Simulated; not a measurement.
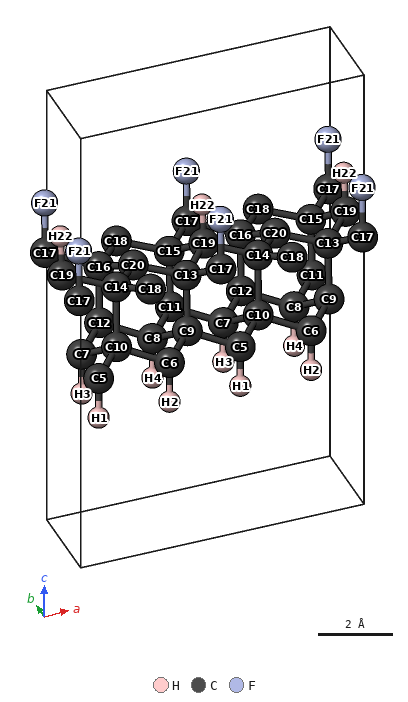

Figure 1. The starting structure (ball-and-stick view of the 2 × 1 repeat of the cell, with the vacuum cut short, seen slightly off an axis; atoms are numbered from 1 in the order of the input).

Run report: C$_{16}$H$_{5}$F, molecular dynamics (part 1 of 2)

The run: molecular dynamics of C$_{16}$H$_{5}$F (slab, 22 atoms in the cell). Method and program: DFT r2SCAN-D3(BJ), scalar-relativistic, plane waves, PAW, PAW set soft_1, no spin polarisation.

The input holds or restrains some coordinates. It belongs to a series of runs on one base structure; here: dynamics from the start. Figures and captions count atoms from 1; the log counts them from 0 in places.

**Input**
```yaml
accuracy: low
crystal:
  lattice:
    - [5.048742, 0.0, 0.0]
    - [2.524371, 4.372339, 0.0]
    - [0.0, 0.0, 15.676426]
  atoms:
    - { symbol: H, position: [0.1666667, 0.1666667, 0.0637901] }
    - { symbol: H, position: [0.6666667, 0.1666667, 0.0637901] }
    - { symbol: H, position: [0.1666667, 0.6666667, 0.0637901] }
    - { symbol: H, position: [0.6666667, 0.6666667, 0.0637901] }
    - { symbol: C, position: [0.1666667, 0.1666667, 0.1339591] }
    - { symbol: C, position: [0.6666667, 0.1666667, 0.1339591] }
    - { symbol: C, position: [0.1666667, 0.6666667, 0.1339591] }
    - { symbol: C, position: [0.6666667, 0.6666667, 0.1339591] }
    - { symbol: C, position: [-0.1666667, 0.3333333, 0.1668292] }
    - { symbol: C, position: [0.3333333, 0.3333333, 0.1668292] }
    - { symbol: C, position: [-0.1666667, 0.8333333, 0.1668292] }
    - { symbol: C, position: [0.3333333, 0.8333333, 0.1668292] }
    - { symbol: C, position: [-0.17461667, 0.33819144, 0.26656115] }
    - { symbol: C, position: [0.3313162, 0.33432246, 0.27411645] }
    - { symbol: C, position: [-0.17459276, 0.83641601, 0.26654374] }
    - { symbol: C, position: [0.32871596, 0.8356209, 0.2674147] }
    - { symbol: C, position: [-0.00851475, 0.00426314, 0.29709091] }
    - { symbol: C, position: [0.49330094, 0.00260359, 0.28952472] }
    - { symbol: C, position: [-0.00907095, 0.50452734, 0.29995148] }
    - { symbol: C, position: [0.49323203, 0.50410374, 0.28952152] }
    - { symbol: F, position: [0.98726762, 1.00641824, 0.38596834] }
    - { symbol: H, position: [0.97868032, 0.51084484, 0.36939321] }
basis:
  ecutwfc: 500.0
kpoints:
  mp_grid: { grid: [2, 2, 1] }
hamiltonian:
  xc: r2scan
  dispersion: d3bj
  pseudopotentials: { kind: paw, paw: { folder: soft_1 } }
scf:
  occupations: { method: fermi_dirac, width: 0.02 }
  lower_state_search: "off"
md:
  timestep: 0.75
  n_steps: 20
  ensemble: nve
  temperature: 600.0
  initial_velocities: maxwell_boltzmann
  seed: 327603
  constraints: [{ sites: [0, 1, 2, 3, 4, 5, 6, 7, 8, 9, 10, 11] }]
```

Run as:
```bash
dft run input.yaml --threads 1 --pin off --max-ram 3072MiB --backend cpu --events-out ev --progress --plain --runs-dir out
```

**Log**
```
Warning: md: disabling space-group detection — thermal motion breaks the input geometry's symmetry, so no spatial operation reduces the k-mesh or symmetrises the density; time reversal is kept, so that k and −k are solved as one point where they differ and the mesh holds both, and exact exchange and, on two spinor components, a DFT+U term hold to it where the run has them: on two components no moment then forms, and a state that bears one, which a typed moment (crystal.atoms[].spin; refused beside efield: under a hybrid functional) reaches, can lie lower, under hf by electronvolts; crystal.symmetry.detect: false (a key that needs symmetry detection or time reversal refuses this as the deck is read) with time_reversal: false beside it drops time reversal too
Warning: the engine holds no damping parameters fitted to this dispersion correction and functional, so the run takes those fitted to r2scan beside the three-body term, which d3bj leaves out (hamiltonian.dispersion, under Limitations)
settings of this run that can trade accuracy for cost: accuracy: low. Do not mix this run's numbers with those of runs without the same settings; the input reference describes each key
Engine: dft, aarch64-unknown-linux-gnu
Pseudopotentials: kind: paw
Pseudopotential: H, paw, valence charge 1, recommended cutoff 500 eV (meta_gga), [file]
Pseudopotential: C, paw, valence charge 4, recommended cutoff 500 eV (meta_gga), [file]
Pseudopotential: F, paw, valence charge 7, recommended cutoff 500 eV (meta_gga), [file]
Functional definition: r2SCAN
  parameter k0 = 0.174
  parameter k1 = 0.065
  parameter a1 = 4.9479
  exchange = r2scan_x(k0 = k0, k1 = k1, a1 = a1)
  correlation = r2scan_c
Crystal: 22 atoms, lattice volume = 346.054 Å³
Basis set: ecut = 500 eV, 8751 PW (Γ), exchange–correlation on 120×120×360 points (27 copies of the dense FFT grid, shifted against one another)
Bands: 60, of which v1, the nominal top of the filled ones, is band 38 counted from 1 (37 counted from 0)
Symmetry: 1 space group operations
k-points: 4
Non-local potential: H, projectors of the file, l = 0: 2, l = 1: 1
Non-local potential: C, projectors of the file, l = 0: 2, l = 1: 2, l = 2: 1
Non-local potential: F, projectors of the file, l = 0: 2, l = 1: 2, l = 2: 1
PAW form: soft (Blöchl's): semilocal exchange-correlation on the pseudo side does not see the compensation charge
PAW frozen core: C, regenerated for the run's functional (the file was generated under x = pbe(κ = 0.804, μ = 0.2195149727645171), c = pbe(β = 0.06672455060314922))
PAW frozen core: F, regenerated for the run's functional (the file was generated under x = pbe(κ = 0.804, μ = 0.2195149727645171), c = pbe(β = 0.06672455060314922))
PAW one-centre angular grid: H, 302 points (default); XC on 160 Gauss nodes
PAW one-centre angular grid: C, 302 points (default); XC on 219 of its mesh's 2255 points in the sphere
PAW one-centre angular grid: F, 302 points (default); XC on 160 Gauss nodes
Initial density: superposition of atomic densities (neutral atoms: chi_scale 0, normalization atom)
Initial wavefunctions: pseudopotential atomic-orbital guess
Functional: x = r2scan, c = r2scan; τ floored in thin density (d = 2e-4 eV/Å³)
SCF iter   1: F=-4906.699656 eV  HF=-4916.354988 eV  |F-HF|=9.66e0  |Δ(HF+E_count)|=         —  Δρ=8.28e-2  dr2=2.07e1  dr2_τ=4.27e0  ethr=3.10e-3  ⟨swp⟩=9.0  Hψ=1317  notcnv=0  defer=34
preconditioner: auto → Resta (q_TF=auto, 2.119 Å⁻¹)  ε∞=2.0  [insulator: Δε(μ)=0.340 eV  Ē_g=17.482 eV  σ=0.020 eV  W_gap=1.00  n_scr=52 (ndim 8)  ℏωp=17.2 eV  f_vac=0.544  D(μ)=0.02/eV (n_scr^D=0)  ε∞_Penn≈2.0  vacuum switching on, ρ_ref=2.2e-2 e/Å³]
SCF iter   2: F=-4910.834684 eV  HF=-4911.598548 eV  |F-HF|=7.64e-1  |Δ(HF+E_count)|=    4.76e0  Δρ=3.99e-2  dr2=3.75e0  dr2_τ=1.48e-1  ethr=3.10e-3  ⟨swp⟩=4.2  Hψ=515  notcnv=0  defer=58
preconditioner: auto → LDOS  [insulator: Δε(μ)=0.140 eV  Ē_g=16.720 eV  σ=0.020 eV  W_gap=0.94  n_scr=52 (ndim 8)  ℏωp=17.2 eV  f_vac=0.558  D(μ)=1.99/eV (n_scr^D=4)  ε∞_Penn≈2.1  β→1.0]
SCF iter   3: F=-4911.004710 eV  HF=-4911.444958 eV  |F-HF|=4.40e-1  |Δ(HF+E_count)|=   1.54e-1  Δρ=1.30e-2  dr2=5.71e-1  dr2_τ=4.42e-2  ethr=3.10e-3  ⟨swp⟩=6.2  Hψ=467  notcnv=0  defer=9
automatic band count: iteration 3 solves 47 bands in place of 60: the levels show a gap, and the empty bands left out lie too high to hold charge; the band table lists the bands solved (type scf.n_extra_bands for more)
SCF iter   4: F=-4911.107503 eV  HF=-4911.333157 eV  |F-HF|=2.26e-1  |Δ(HF+E_count)|=   1.12e-1  Δρ=5.86e-3  dr2=2.77e-1  dr2_τ=2.90e-3  ethr=7.51e-4  ⟨swp⟩=4.5  Hψ=426  notcnv=0  defer=9
automatic band count: iteration 4 solves 46 bands in place of 47: the levels show a gap, and the empty bands left out lie too high to hold charge; the band table lists the bands solved (type scf.n_extra_bands for more)
SCF iter   5: F=-4911.225785 eV  HF=-4911.311246 eV  |F-HF|=8.55e-2  |Δ(HF+E_count)|=   2.19e-2  Δρ=3.05e-3  dr2=1.02e-1  dr2_τ=7.52e-4  ethr=3.65e-4  ⟨swp⟩=4.5  Hψ=307  notcnv=0  defer=2
automatic band count: iteration 5 solves 44 bands in place of 46: the levels show a gap, and the empty bands left out lie too high to hold charge; the band table lists the bands solved (type scf.n_extra_bands for more)
SCF iter   6: F=-4911.274802 eV  HF=-4911.306456 eV  |F-HF|=3.17e-2  |Δ(HF+E_count)|=   4.79e-3  Δρ=2.48e-3  dr2=3.74e-2  dr2_τ=8.81e-4  ethr=1.35e-4  ⟨swp⟩=4.5  Hψ=331  notcnv=0  defer=2
SCF iter   7: F=-4911.290430 eV  HF=-4911.302893 eV  |F-HF|=1.25e-2  |Δ(HF+E_count)|=   3.56e-3  Δρ=1.23e-3  dr2=1.50e-2  dr2_τ=7.29e-5  ethr=4.93e-5  ⟨swp⟩=7.2  Hψ=787  notcnv=0  defer=53
automatic band count: iteration 7 solves 60 bands in place of 44: the levels no longer show a gap clear of their residuals, so the SCF keeps every band
SCF iter   8: F=-4911.296841 eV  HF=-4911.301459 eV  |F-HF|=4.62e-3  |Δ(HF+E_count)|=   1.43e-3  Δρ=9.42e-4  dr2=5.94e-3  dr2_τ=5.86e-5  ethr=1.98e-5  ⟨swp⟩=3.0  Hψ=432  notcnv=0  defer=50
SCF iter   9: F=-4911.299339 eV  HF=-4911.300831 eV  |F-HF|=1.49e-3  |Δ(HF+E_count)|=   6.28e-4  Δρ=6.54e-4  dr2=2.15e-3  dr2_τ=2.45e-5  ethr=7.82e-6  ⟨swp⟩=2.2  Hψ=310  notcnv=0  defer=50
SCF iter  10: F=-4911.300017 eV  HF=-4911.300646 eV  |F-HF|=6.29e-4  |Δ(HF+E_count)|=   1.85e-4  Δρ=4.76e-4  dr2=9.49e-4  dr2_τ=1.18e-5  ethr=2.84e-6  ⟨swp⟩=3.0  Hψ=367  notcnv=0  defer=50
SCF iter  11: F=-4911.300255 eV  HF=-4911.300533 eV  |F-HF|=2.79e-4  |Δ(HF+E_count)|=   1.13e-4  Δρ=3.21e-4  dr2=4.46e-4  dr2_τ=7.35e-6  ethr=1.25e-6  ⟨swp⟩=2.5  Hψ=350  notcnv=0  defer=50
SCF iter  12: F=-4911.300401 eV  HF=-4911.300494 eV  |F-HF|=9.29e-5  |Δ(HF+E_count)|=   3.97e-5  Δρ=1.91e-4  dr2=1.36e-4  dr2_τ=4.12e-6  ethr=5.87e-7  ⟨swp⟩=2.8  Hψ=357  notcnv=0  defer=50
SCF iter  13: F=-4911.300454 eV  HF=-4911.300459 eV  |F-HF|=4.48e-6  |Δ(HF+E_count)|=   3.50e-5  Δρ=6.69e-5  dr2=1.87e-5  dr2_τ=9.41e-7  ethr=1.79e-7  ⟨swp⟩=2.0  Hψ=360  notcnv=0  defer=50
SCF iter  14: F=-4911.300599 eV  HF=-4911.300599 eV  |F-HF|=7.21e-7  |Δ(HF+E_count)|=   1.40e-4  Δρ=3.13e-5  dr2=3.24e-6  dr2_τ=1.45e-7  ethr=2.46e-8  ⟨swp⟩=2.0  Hψ=391  notcnv=0  defer=50
SCF iter  15: F=-4911.300600 eV  HF=-4911.300600 eV  |F-HF|=2.60e-8  |Δ(HF+E_count)|=   1.49e-6  Δρ=1.76e-5  dr2=1.30e-6  dr2_τ=3.60e-8  ethr=4.26e-9  ⟨swp⟩=2.2  Hψ=361  notcnv=0  defer=50
SCF iter  16: F=-4911.300601 eV  HF=-4911.300600 eV  |F-HF|=3.55e-8  |Δ(HF+E_count)|=   3.26e-7  Δρ=1.07e-5  dr2=5.25e-7  dr2_τ=1.03e-8  ethr=1.71e-9  ⟨swp⟩=2.0  Hψ=347  notcnv=0  defer=50
SCF iter  17: F=-4911.300601 eV  HF=-4911.300601 eV  |F-HF|=1.71e-8  |Δ(HF+E_count)|=   2.61e-7  Δρ=3.76e-6  dr2=9.71e-8  dr2_τ=1.97e-9  ethr=6.91e-10  ⟨swp⟩=2.2  Hψ=334  notcnv=0  defer=50
SCF iter  18: F=-4911.300601 eV  HF=-4911.300601 eV  |F-HF|=2.29e-8  |Δ(HF+E_count)|=   4.43e-8  Δρ=1.94e-6  dr2=2.78e-8  dr2_τ=7.16e-10  ethr=1.28e-10  ⟨swp⟩=2.2  Hψ=324  notcnv=0  defer=50
SCF iter  19: F=-4911.300601 eV  HF=-4911.300601 eV  |F-HF|=1.72e-8  |Δ(HF+E_count)|=   8.52e-9  Δρ=8.14e-7  dr2=6.80e-9  dr2_τ=8.06e-11  ethr=2.89e-11  ⟨swp⟩=4.8  Hψ=712  notcnv=0
SCF 1 converged in 19 iterations: F = -4911.300601 eV  dr2 = 6.80e-9
  greatest PAW one-centre occupation: 0.934 electrons in one spin orbital (limit 2), on the F atom at site 20 (counted from 0), in its partial waves of l = 0
md step     0: t =     0.00 fs  T =   600.0 K  F+E_penalty+E_count = -4911.30060077 eV  E_kin = 0.775560 eV  conserved = -4910.52504078 eV  (19 SCF iters)
[...]
Initial density: handed on by an earlier stage of this run
Initial wavefunctions: those handed on with the density
automatic band count: iteration 1 solves 43 bands in place of 60: the levels show a gap, and the empty bands left out lie too high to hold charge; the band table lists the bands solved (type scf.n_extra_bands for more)
preconditioner: auto → LDOS  [insulator: Δε(μ)=0.058 eV  Ē_g=13.205 eV  σ=0.020 eV  W_gap=0.61  n_scr=52 (ndim 8)  ℏωp=17.2 eV  f_vac=0.575  D(μ)=10.52/eV (n_scr^D=64)  ε∞_Penn≈2.7  β→1.0]
md step     1: t =     0.75 fs  T =   588.0 K  F+E_penalty+E_count = -4911.28487273 eV  E_kin = 0.760048 eV  conserved = -4910.52482488 eV  (13 SCF iters, 3 dispersion substeps)
[... from here on the SCF iterations and repeated set-up lines of each step are left out, up to the last step ...]
md step     2: t =     1.50 fs  T =   554.5 K  F+E_penalty+E_count = -4911.24112019 eV  E_kin = 0.716778 eV  conserved = -4910.52434255 eV  (13 SCF iters, 3 dispersion substeps)
md step     3: t =     2.25 fs  T =   505.2 K  F+E_penalty+E_count = -4911.17684360 eV  E_kin = 0.653060 eV  conserved = -4910.52378408 eV  (13 SCF iters, 3 dispersion substeps)
md step     4: t =     3.00 fs  T =   446.8 K  F+E_penalty+E_count = -4911.10083590 eV  E_kin = 0.577540 eV  conserved = -4910.52329569 eV  (12 SCF iters, 3 dispersion substeps)
md step     5: t =     3.75 fs  T =   385.2 K  F+E_penalty+E_count = -4911.02083700 eV  E_kin = 0.497891 eV  conserved = -4910.52294611 eV  (3 SCF iters, 3 dispersion substeps)
md step     6: t =     4.50 fs  T =   324.7 K  F+E_penalty+E_count = -4910.94243168 eV  E_kin = 0.419711 eV  conserved = -4910.52272068 eV  (5 SCF iters, 3 dispersion substeps)
md step     7: t =     5.25 fs  T =   268.3 K  F+E_penalty+E_count = -4910.86932042 eV  E_kin = 0.346792 eV  conserved = -4910.52252794 eV  (5 SCF iters, 3 dispersion substeps)
md step     8: t =     6.00 fs  T =   218.6 K  F+E_penalty+E_count = -4910.80477926 eV  E_kin = 0.282531 eV  conserved = -4910.52224796 eV  (5 SCF iters, 3 dispersion substeps)
md step     9: t =     6.75 fs  T =   179.2 K  F+E_penalty+E_count = -4910.75344696 eV  E_kin = 0.231601 eV  conserved = -4910.52184622 eV  (5 SCF iters, 3 dispersion substeps)
md step    10: t =     7.50 fs  T =   154.9 K  F+E_penalty+E_count = -4910.72168548 eV  E_kin = 0.200204 eV  conserved = -4910.52148138 eV  (11 SCF iters, 3 dispersion substeps)
md step    11: t =     8.25 fs  T =   149.8 K  F+E_penalty+E_count = -4910.71505688 eV  E_kin = 0.193622 eV  conserved = -4910.52143481 eV  (4 SCF iters, 3 dispersion substeps)
md step    12: t =     9.00 fs  T =   164.3 K  F+E_penalty+E_count = -4910.73415882 eV  E_kin = 0.212324 eV  conserved = -4910.52183481 eV  (3 SCF iters, 3 dispersion substeps)
md step    13: t =     9.75 fs  T =   193.6 K  F+E_penalty+E_count = -4910.77278945 eV  E_kin = 0.250298 eV  conserved = -4910.52249193 eV  (5 SCF iters, 3 dispersion substeps)
md step    14: t =    10.50 fs  T =   230.3 K  F+E_penalty+E_count = -4910.82073861 eV  E_kin = 0.297662 eV  conserved = -4910.52307700 eV  (4 SCF iters, 3 dispersion substeps)
md step    15: t =    11.25 fs  T =   267.1 K  F+E_penalty+E_count = -4910.86870272 eV  E_kin = 0.345298 eV  conserved = -4910.52340431 eV  (5 SCF iters, 3 dispersion substeps)
md step    16: t =    12.00 fs  T =   300.0 K  F+E_penalty+E_count = -4910.91123862 eV  E_kin = 0.387735 eV  conserved = -4910.52350318 eV  (5 SCF iters, 3 dispersion substeps)
md step    17: t =    12.75 fs  T =   327.2 K  F+E_penalty+E_count = -4910.94649668 eV  E_kin = 0.422989 eV  conserved = -4910.52350726 eV  (4 SCF iters, 3 dispersion substeps)
md step    18: t =    13.50 fs  T =   348.7 K  F+E_penalty+E_count = -4910.97421130 eV  E_kin = 0.450672 eV  conserved = -4910.52353970 eV  (5 SCF iters, 3 dispersion substeps)
md step    19: t =    14.25 fs  T =   363.7 K  F+E_penalty+E_count = -4910.99374668 eV  E_kin = 0.470086 eV  conserved = -4910.52366045 eV  (4 SCF iters, 3 dispersion substeps)
automatic band count: iteration 1 solves 43 bands in place of 60: the levels show a gap, and the empty bands left out lie too high to hold charge; the band table lists the bands solved (type scf.n_extra_bands for more)
preconditioner: auto → LDOS  [insulator: Δε(μ)=0.079 eV  Ē_g=13.241 eV  σ=0.020 eV  W_gap=0.75  n_scr=52 (ndim 8)  ℏωp=17.2 eV  f_vac=0.576  D(μ)=7.17/eV (n_scr^D=50)  ε∞_Penn≈2.7  β→1.0]
[...]
md step    20: t =    15.00 fs  T =   370.8 K  F+E_penalty+E_count = -4911.00312966 eV  E_kin = 0.479279 eV  conserved = -4910.52385097 eV  (12 SCF iters, 3 dispersion substeps)
iter 1 solved again at ethr=6.15e-12 eV; its pass at ethr=3.10e-3 eV (dr2=4.68e-9 eV) is discarded
SCF iter   1: F=-4911.003130 eV  HF=-4911.003130 eV  |F-HF|=8.86e-9  |Δ(HF+E_count)|=         —  Δρ=1.07e-6  dr2=4.67e-9  dr2_τ=2.17e-10  ethr=6.15e-12  ⟨swp⟩=7.5  Hψ=1229  notcnv=0  defer=8
preconditioner: auto → LDOS  [insulator: Δε(μ)=0.077 eV  Ē_g=16.110 eV  σ=0.020 eV  W_gap=0.74  n_scr=52 (ndim 8)  ℏωp=17.2 eV  f_vac=0.576  D(μ)=7.29/eV (n_scr^D=50)  ε∞_Penn≈2.1  β→1.0]
SCF iter   2: F=-4911.003130 eV  HF=-4911.003130 eV  |F-HF|=8.84e-9  |Δ(HF+E_count)|=   1.52e-9  Δρ=8.15e-7  dr2=2.55e-9  dr2_τ=1.18e-10  ethr=6.14e-12  ⟨swp⟩=4.0  Hψ=689  notcnv=0
SCF 22 converged in 2 iterations: F = -4911.003130 eV  dr2 = 2.55e-9
```

Run time: the r2SCAN-D3(BJ) dynamics run behind this (22 atoms in its input) took 7.9 min of wall time on one thread of Arm Neoverse V1, with a peak memory of 0.92 GiB. The host was shared, and the program was a development build.
